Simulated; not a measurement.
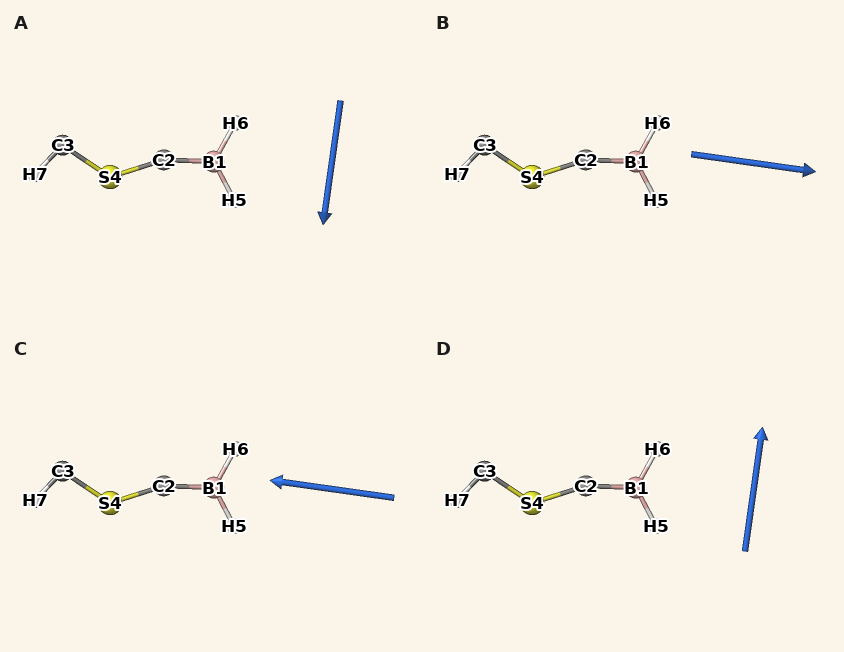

The same molecule four times, each with an arrow. Computed geometry: PBE0-D4/def2-TZVP optimisation. No frequency run is at hand to confirm it as a minimum. Properties computed with RKS PBE0-D4/def2-TZVP.

**Which arrow points along the dipole moment, from the negative to the positive end?**

A. The dipole moment is 1.64 D; it points from the side of H6 to the side of H5, H7 (the outermost atoms at the two ends).

Run time: the PBE0-D4/def2-TZVP run behind this (7 atoms in its input) took 23 s (wall time) on 2 threads of Arm Neoverse V2. The host was shared, so the time is rough. The program was a development build.
